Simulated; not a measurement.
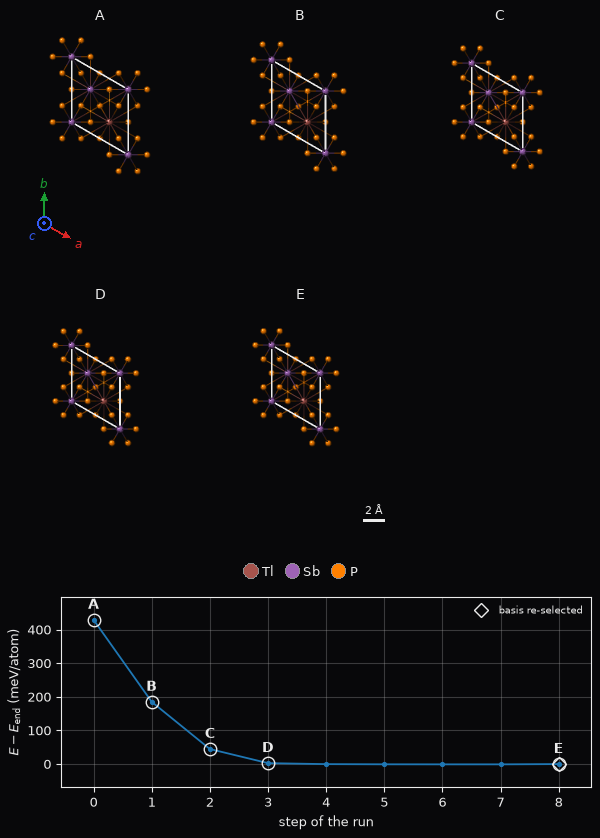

Frames of a relaxation of a crystal of Tl$_{2}$SbP$_{3}$ (built on the Li2GaCu3-166 type type), marked on the history of the run. The picture is a ball-and-stick view of the conventional cell (3 times the calculation's cell), seen along the c axis. Lengths and directions refer to the drawn axes.

The calculation used an electronic-structure code, DFT, PBEsol, plane waves, PAW. Settings: plane-wave cutoff 420 eV; k-point mesh 4 × 4 × 4; occupations fermi dirac; smearing width 0.03 eV; no spin polarisation; cell and atoms relaxed; force threshold 0.01 eV/Å; at most 120 steps.

### Describe the path.

After 7 accepted moves (8 points after the start) the energy has fallen by 429 meV per atom. Largest force component: 0.021 eV/Å at the start, 0.0028 eV/Å at the end. The pressure goes from −9.99 to −0.02 GPa. At 1 point the geometry stayed and the basis and grid were re-selected for the new cell (energy shift of 0.8 meV per atom at most each time). The largest moves relative to the cell, 0.15 Å, are those of Tl atoms. Sb and P stay in place. The drawn cell changes as follows: a = b 6.407 → 5.495 Å (−14.2 %), c 15.403 → 14.595 Å (−5.2 %); the volume changes by −30.3 %. Near-neighbour distances that change, for instance: P–Tl 3.736 → 3.218 Å, Tl–Tl 3.844 → 3.349 Å, Sb–Tl 3.755 → 3.262 Å, P–P 3.203 → 2.747 Å. The space group stays R-3m (No. 166). The run took 16 s on 2 threads of Arm Neoverse V2, on a shared host, peak memory 0.48 GiB. Energy changes below include the shifts from bases selected anew. From step 0 to 1: volume −13.9 %, energy −244 meV per atom. From step 1 to 2: Tl atoms move most (0.02 Å), volume −12.2 %, energy −140 meV per atom. From step 2 to 3: Tl atoms move most (0.04 Å), volume −9.6 %, energy −42.0 meV per atom. From step 3 to 8: Tl atoms move most (0.08 Å), volume +2.0 %, energy −2.8 meV per atom.
